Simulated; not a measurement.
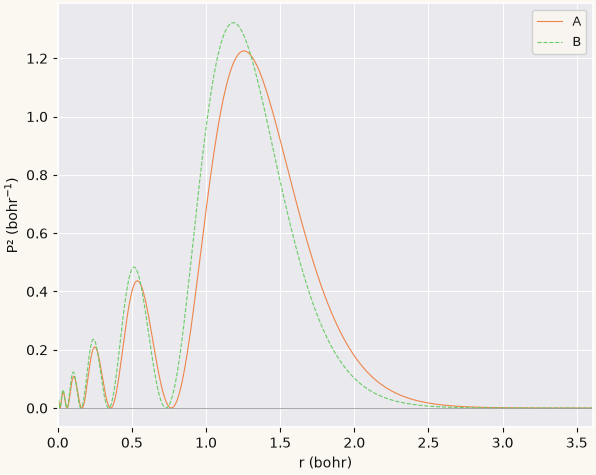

Two nuclei with the same 79 electrons, [Xe] 4f14 5d10 6s1 (high spin), were computed: Pu¹⁵⁺; U¹³⁺. All numbers are computed, not measured: scalar-relativistic Kohn-Sham, exchange-only LDA, spin-polarised, spherical densities, finite nucleus (the in-house radial solver).

The plot shows P² of the 6s up orbital in both runs (large components where relativistic).

Assign A and B.

A is U¹³⁺ (⟨r⟩ = 1.29 bohr, eigenvalue −222.8 eV); B is Pu¹⁵⁺ (⟨r⟩ = 1.20 bohr, eigenvalue −272.7 eV). The larger nuclear charge pulls the orbital in.

Time and hardware: two timed runs behind this needed 11 s of wall time each, on one thread (processor not recorded).
